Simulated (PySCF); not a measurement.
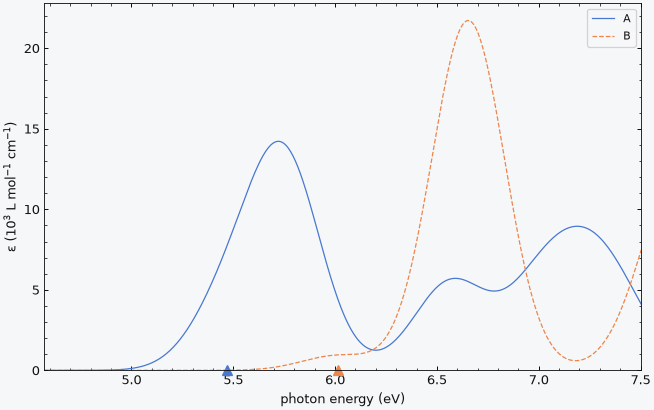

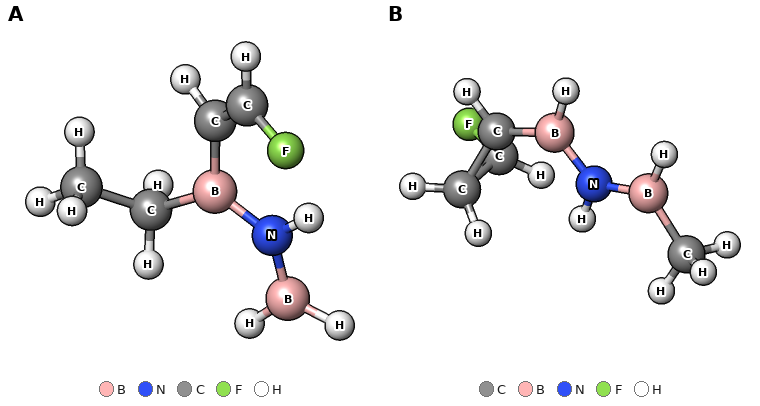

Related molecules: A is C₄H₁₀B₂FN, SMILES BNB(/C=C\F)CC; B is C₄H₁₀B₂FN, SMILES CBNB[C@@H]1C[C@H]1F. Vertical TDDFT absorption, PBE0/def2-SVPD in PySCF, at a GFN2-xTB geometry (no frequency check); Gaussians of 1/e half-width 0.25 eV, triangles mark S1, and the range ends where the computed states of one molecule run out.

Question: How does the lowest singlet move?

Answer: A: 5.47 eV (f = 0.064, mainly HOMO−1 → LUMO (56 %)); B: 6.01 eV (f = 0.014, mainly HOMO → LUMO (90 %)). From A to B it shifts 0.54 eV to the blue; the leading orbital pair differs.

Question: And the brightest state of each within the range drawn?

Answer: A: S2 at 5.75 eV, f = 0.20; B: S3 at 6.66 eV, f = 0.32.

Limits of at least one run: core orbitals are frozen in the response; one conformer of a flexible molecule; the tight-binding geometry is rougher than a DFT one and adds to the error.

Timing: of two timed runs behind this (TDDFT PBE0/def2-SVPD; inputs of 18 atoms), the shorter took 47 s of wall time and the longer 56 s, on one thread of Arm Neoverse V1. The hosts were shared with other jobs, which can slow a run.
